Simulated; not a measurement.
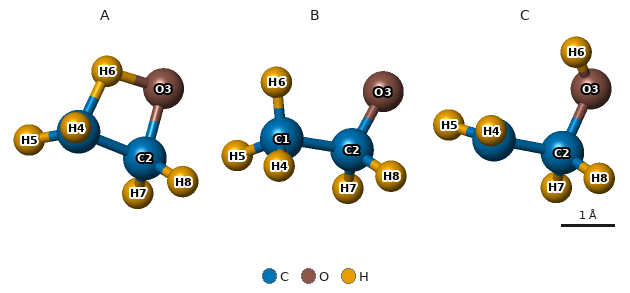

3 geometries from a converged minimum-energy path of C₂H₅O (multiplicity 2), shuffled. Style: ball-and-stick. Shown from a free direction.

Level of theory: UKS B3LYP-D4/def2-SVP. Run with 7 movable images; climbing image; force threshold 0.03 eV/Å; iteration limit 60; starting path through a guess of the saddle point.

### Which of them lies highest in energy?

A. In order along the path, whose images run from 0 to 8: B (image 2, +0.10 eV), A (image 4, +1.43 eV), C (image 6, +0.13 eV). A hydrogen atom shifts from one atom to another. Breaking: C1–H6 (1.10 → 1.36 at the top → 2.56 Å). Forming: O3–H6 (2.75 → 1.26 at the top → 0.97 Å).

Timing: of two timed runs behind this, the shorter took 33 s of wall time and the longer 1.8 min, on 2 threads of Intel Xeon Platinum 8488C (Sapphire Rapids). The hosts were shared, so the times are rough. The program was a development build.
